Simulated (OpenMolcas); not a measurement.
# A workflow on [CHO2]− (formate(1-))

We compute the energy (UHF/STO-3G), then the energy (CASSCF(2,2)/STO-3G), then a single-point energy (CASPT2(2,2)/STO-3G), then a single-point energy (SC-NEVPT2(2,2)/STO-3G), then a single-point energy (MRCI(2,2)/STO-3G) of [CHO2]− (formate(1-)). 

The results are computed with OpenMolcas 26.06.

1 further run of the same task is left out (for a known fault of the program).

## 1. The molecule

[CHO2]− has 4 atoms, charge -1, and is taken as a singlet. SMILES: `O=C[O-]`. The C2–H4 distance was set to 2.379 Å, away from the relaxed value. At this shape a bond of the SMILES string is far longer than usual.

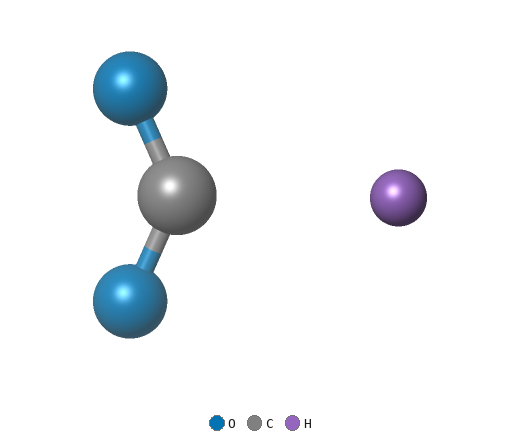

Viewed from a chosen angle; oxygen blue, carbon grey, hydrogen purple.

## 2. A single-point energy at UHF/STO-3G (run 1)

step1.inp

```
* CHO2 Hartree-Fock

&GATEWAY
  BasLib=$CurrDir
  Coord
  4
  angstrom
  O       -1.602231      -1.022587       0.818500
  C       -0.442381      -1.076327       0.413760
  O        0.355789      -2.009117       0.345370
  H        0.410090       0.997400      -0.382790
  Basis=STO-3G
  Group=NoSym

&SEWARD

&SCF
  UHF
  Charge=-1
  Scramble=0.25
  PrOrbitals=1 1
```

The basis set STO-3G is read from a file made from the Basis Set Exchange's data (not shown).

Run with:

```bash
export MOLCAS_MEM=1860
pymolcas step1.inp > step1.log
```

What it wrote, shortened:

```text
--- Start Module: gateway ---
[...]
--- Stop Module: gateway /rc=_RC_ALL_IS_WELL_ ---
--- Start Module: seward ---
[...]
      Basis functions           16
--- Stop Module: seward /rc=_RC_ALL_IS_WELL_ ---
--- Start Module: scf ---
[...]
       Convergence after  24 Iterations
[...]
::    Total SCF energy                               -185.3327011273
[...]
      Total spin, S                                     0.5448281069
[...]
      Total electronic charge=   24.000000
      Total            charge=   -1.000000
[...]
      Dipole Moment (debye):
      Origin of the operator (angstrom)=   -0.5519   -1.3423    0.5155
                   X= -2.6299E-01               Y= -6.4041E-01               Z=  2.4629E-01           Total=  7.3481E-01
      Center of Charge (angstrom)
[...]
--- Stop Module: scf /rc=_RC_ALL_IS_WELL_ ---
[...]
```

It took 2 s on 1 thread of Arm Neoverse V1, shared host; peak memory 0.37 GiB.

## 3. A single-point energy at CASSCF(2,2)/STO-3G (run 2)

step2.inp

```
>>> EXPORT MOLCAS_PRINT=2
&GATEWAY
BasLib=$CurrDir
Coord
4
angstrom
O       -1.602231      -1.022587       0.818500
C       -0.442381      -1.076327       0.413760
O        0.355789      -2.009117       0.345370
H        0.410090       0.997400      -0.382790
Basis=STO-3G
Group=NoSym
&SEWARD
&RASSCF
FileOrb=$CurrDir/step1.UnaOrb
Spin=1
Nactel=2 0 0
Inactive=11
Ras2=2
OrbListing=Nothing
```

The basis set STO-3G is read from a file made from the Basis Set Exchange's data (not shown).

Run with:

```bash
export MOLCAS_MEM=1860
pymolcas step2.inp > step2.log
```

What it wrote, shortened:

```text
--- Start Module: gateway ---
[...]
--- Stop Module: gateway /rc=_RC_ALL_IS_WELL_ ---
--- Start Module: seward ---
[...]
      Basis functions           16
--- Stop Module: seward /rc=_RC_ALL_IS_WELL_ ---
--- Start Module: rasscf ---
[...]
      Number of active orbitals                  2
[...]
      Spin quantum number                      0.0
[...]
      Active orbitals                            2
[...]
      Number of CSFs                             3
[...]
      Number of root(s) required                 1
[...]
      Convergence after 10 iterations
[...]
      printout of CI-coefficients larger than  0.05 for root  1
      energy=    -185.345756
      conf/sym  11     Coeff  Weight
             1  20  -0.90848 0.82534
             3  02   0.41793 0.17466
      Natural orbitals and occupation numbers for root  1
      sym 1:   1.650674   0.349326
      ************************************************************************************************************************
      *                                                    Final results                                                     *
[...]
::    RASSCF root number  1 Total energy:   -185.34575606
[...]
      Total electronic charge=   24.000000
      Total            charge=   -1.000000
[...]
      Dipole Moment (debye):
      Origin of the operator (angstrom)=   -0.5519   -1.3423    0.5155
                   X= -4.2628E-01               Y= -1.0377E+00               Z=  3.9904E-01           Total=  1.1907E+00
      Center of Charge (angstrom)
[...]
--- Stop Module: rasscf /rc=_RC_ALL_IS_WELL_ ---
[...]
```

Wall time 1.8 s (1 thread of Arm Neoverse V1, shared host); peak memory 0.37 GiB.

## 4. The energy at CASPT2(2,2)/STO-3G (run 3)

step3.inp

```
>>> EXPORT MOLCAS_PRINT=2
&GATEWAY
BasLib=$CurrDir
Coord
4
angstrom
O       -1.602231      -1.022587       0.818500
C       -0.442381      -1.076327       0.413760
O        0.355789      -2.009117       0.345370
H        0.410090       0.997400      -0.382790
Basis=STO-3G
Group=NoSym
&SEWARD
&RASSCF
FileOrb=$CurrDir/step2.RasOrb
Spin=1
Nactel=2 0 0
Inactive=11
Ras2=2
OrbListing=Nothing
&CASPT2
Imaginary=0.1
Frozen=3
```

The basis set STO-3G is read from a file made from the Basis Set Exchange's data (not shown).

Run with:

```bash
export MOLCAS_MEM=1860
pymolcas step3.inp > step3.log
```

What it wrote, shortened:

```text
--- Start Module: gateway ---
[...]
--- Stop Module: gateway /rc=_RC_ALL_IS_WELL_ ---
[...]
      Basis functions           16
[...]
--- Start Module: rasscf ---
[...]
      Number of active orbitals                  2
[...]
      Spin quantum number                      0.0
[...]
      Active orbitals                            2
[...]
      Number of CSFs                             3
[...]
      Number of root(s) required                 1
[...]
      Convergence after  4 iterations
[...]
      printout of CI-coefficients larger than  0.05 for root  1
      energy=    -185.345756
      conf/sym  11     Coeff  Weight
             1  20  -0.90848 0.82534
             3  02   0.41793 0.17466
      Natural orbitals and occupation numbers for root  1
      sym 1:   1.650674   0.349326
      ************************************************************************************************************************
      *                                                    Final results                                                     *
[...]
::    RASSCF root number  1 Total energy:   -185.34575606
[...]
      Total electronic charge=   24.000000
      Total            charge=   -1.000000
[...]
      Dipole Moment (debye):
      Origin of the operator (angstrom)=   -0.5519   -1.3423    0.5155
                   X= -4.2627E-01               Y= -1.0377E+00               Z=  3.9904E-01           Total=  1.1907E+00
      Center of Charge (angstrom)
[...]
--- Stop Module: rasscf /rc=_RC_ALL_IS_WELL_ ---
--- Start Module: caspt2 ---
[...]
 ###    WARNING: User changed nr of frozen orbitals.                         ###
 ###############################################################################
[...]
      E2 (Variational):          -0.1599564045
      Total energy:            -185.5057124637
[...]
      Reference weight:           0.92013
[...]
::    CASPT2 Root  1     Total energy:   -185.50571246
[...]
--- Stop Module: caspt2 /rc=_RC_ALL_IS_WELL_ ---
[...]
```

Run time: 1.7 s. Hardware: 1 thread of Arm Neoverse V1, shared host; peak memory 0.37 GiB.

## 5. The energy at SC-NEVPT2(2,2)/STO-3G (run 4)

step4.input

```
>>> EXPORT MOLCAS_PRINT=2

&GATEWAY
  BASLIB=$CurrDir
  COORD
  4
  angstrom
  O       -1.602231      -1.022587       0.818500
  C       -0.442381      -1.076327       0.413760
  O        0.355789      -2.009117       0.345370
  H        0.410090       0.997400      -0.382790
  BASIS=STO-3G
  GROUP=NoSym

&SEWARD

&RASSCF
  FILEORB=$CurrDir/step2.RasOrb
  SPIN=1
  NACTEL=2 0 0
  INACTIVE=11
  RAS2=2
  ORBLISTING=Nothing

&CASPT2
  SC-NEVPT2
  FROZEN=3
```

The basis set STO-3G is read from a file made from the Basis Set Exchange's data (not shown).

Run with:

```bash
export MOLCAS_MEM=1860
pymolcas step4.input > step4.log
```

What it wrote, shortened:

```text
--- Start Module: gateway ---
[...]
--- Stop Module: gateway /rc=_RC_ALL_IS_WELL_ ---
[...]
      Basis functions           16
[...]
--- Start Module: rasscf ---
[...]
      Number of active orbitals                  2
[...]
      Spin quantum number                      0.0
[...]
      Active orbitals                            2
[...]
      Number of CSFs                             3
[...]
      Number of root(s) required                 1
[...]
      Convergence after  4 iterations
[...]
      printout of CI-coefficients larger than  0.05 for root  1
      energy=    -185.345756
      conf/sym  11     Coeff  Weight
             1  20  -0.90848 0.82534
             3  02   0.41793 0.17466
      Natural orbitals and occupation numbers for root  1
      sym 1:   1.650674   0.349326
      ************************************************************************************************************************
      *                                                    Final results                                                     *
[...]
::    RASSCF root number  1 Total energy:   -185.34575606
[...]
      Total electronic charge=   24.000000
      Total            charge=   -1.000000
[...]
      Dipole Moment (debye):
      Origin of the operator (angstrom)=   -0.5519   -1.3423    0.5155
                   X= -4.2627E-01               Y= -1.0377E+00               Z=  3.9904E-01           Total=  1.1907E+00
      Center of Charge (angstrom)
[...]
--- Stop Module: rasscf /rc=_RC_ALL_IS_WELL_ ---
--- Start Module: caspt2 ---
[...]
 ###    WARNING: User changed nr of frozen orbitals.                         ###
 ###############################################################################
[...]
      E2 (Variational):          -0.1536943038
[...]
      E2 (Variational):          -0.1534745513
      Total energy:            -185.4992306105
[...]
      Reference weight:           0.92763
[...]
::    SC-NEVPT2 Root  1     Total energy:   -185.49923061
[...]
--- Stop Module: caspt2 /rc=_RC_ALL_IS_WELL_ ---
[...]
```

It took 1.7 s on 1 thread of Arm Neoverse V1, shared host; peak memory 0.37 GiB.

## 6. The energy at MRCI(2,2)/STO-3G (run 5)

step5.input

```
&GATEWAY
 BasLib = $CurrDir
 Coord
 4
 angstrom
 O       -1.602231      -1.022587       0.818500
 C       -0.442381      -1.076327       0.413760
 O        0.355789      -2.009117       0.345370
 H        0.410090       0.997400      -0.382790
 Basis = STO-3G
 Group = NoSym

&SEWARD

&RASSCF
 FileOrb = $CurrDir/step2.RasOrb
 Spin = 1
 Nactel = 2 0 0
 Inactive = 11
 Ras2 = 2
 OrbListing = Nothing

&MOTRA
 LumOrb
 Frozen = 3

&GUGA
 Electrons = 18
 Spin = 1
 Inactive = 8
 Active = 2
 CIAll = 1

&MRCI
 SDCI
```

The basis set STO-3G is read from a file made from the Basis Set Exchange's data (not shown).

Run with:

```bash
export MOLCAS_MEM=1860
pymolcas step5.input > step5.log
```

What it wrote, shortened:

```text
--- Start Module: gateway ---
[...]
--- Stop Module: gateway /rc=_RC_ALL_IS_WELL_ ---
[...]
      Basis functions           16
[...]
      Number of active orbitals                  2
[...]
      Spin quantum number                      0.0
[...]
      Active orbitals                            2
[...]
      Number of CSFs                             3
[...]
      Number of root(s) required                 1
[...]
      Convergence after  4 iterations
[...]
      printout of CI-coefficients larger than  0.05 for root  1
      energy=    -185.345756
      conf/sym  11     Coeff  Weight
             1  20  -0.90848 0.82534
             3  02   0.41793 0.17466
      Natural orbitals and occupation numbers for root  1
      sym 1:   1.650674   0.349326
      ************************************************************************************************************************
      *                                                    Final results                                                     *
[...]
::    RASSCF root number  1 Total energy:   -185.34575606
[...]
      Dipole Moment (debye):
      Origin of the operator (angstrom)=   -0.5519   -1.3423    0.5155
                   X= -4.2627E-01               Y= -1.0377E+00               Z=  3.9904E-01           Total=  1.1907E+00
      Center of Charge (angstrom)
[...]
      *** WARNING: Default frozen orbitals is overwritten by user input.
      *** Default values:   3
[...]
--- Start Module: guga ---
[...]
--- Stop Module: guga /rc=_RC_ALL_IS_WELL_ ---
--- Start Module: mrci ---
[...]
       (But an ACPF correction will be computed)
       USE THE DEFAULT ACPF G-VALUE GFAC=  0.11111111111111110
[...]
                      CI ENERGY:  -185.49996209
[...]
                ACPF CORRECTION:    -0.01225291
[...]
      Total electronic charge=   24.000000
      Total            charge=   -1.000000
[...]
     ACPF CORRECTION:     -0.01225291
[...]
  CI State   1     Total energy:   -185.49996209     QDav:     -0.01392281     QACPF:     -0.01225291
[...]
--- Stop Module: mrci /rc=_RC_ALL_IS_WELL_ ---
[...]
```

Run time: 1.9 s. Hardware: 1 thread of Arm Neoverse V1, shared host; peak memory 0.37 GiB.

## 7. Outcome

```
                                                                quantity          value
                                         run 1, UHF/STO-3G: total energy  -185.33270 Eh
                                          run 1, UHF/STO-3G: HOMO energy        3.63 eV
                                          run 1, UHF/STO-3G: LUMO energy       14.03 eV
run 1, UHF/STO-3G: HOMO–LUMO gap (to an unbound level, set by the basis)       10.40 eV
                                                 run 1, UHF/STO-3G: ⟨S²⟩          0.842
                                 run 2, CASSCF(2,2)/STO-3G: total energy  -185.34576 Eh
                                 run 3, CASPT2(2,2)/STO-3G: total energy  -185.50571 Eh
                              run 4, SC-NEVPT2(2,2)/STO-3G: total energy  -185.49923 Eh
                                   run 5, MRCI(2,2)/STO-3G: total energy  -185.49996 Eh
```

What this shows: ⟨S²⟩ (run 1, UHF/STO-3G) is 0.84 where a pure singlet has 0.00: the reference is spin-contaminated. Mulliken charges (run 1, UHF/STO-3G) run from -0.48 on O1 to +0.07 on C2. The HOMO (run 1, UHF/STO-3G) lies at positive energy, 3.63 eV: the electron is unbound at this level or held by a compact basis; values depend on the basis. Mulliken charges (run 3, CASPT2(2,2)/STO-3G) of the CASSCF density run from -0.47 on O1 to +0.11 on C2.
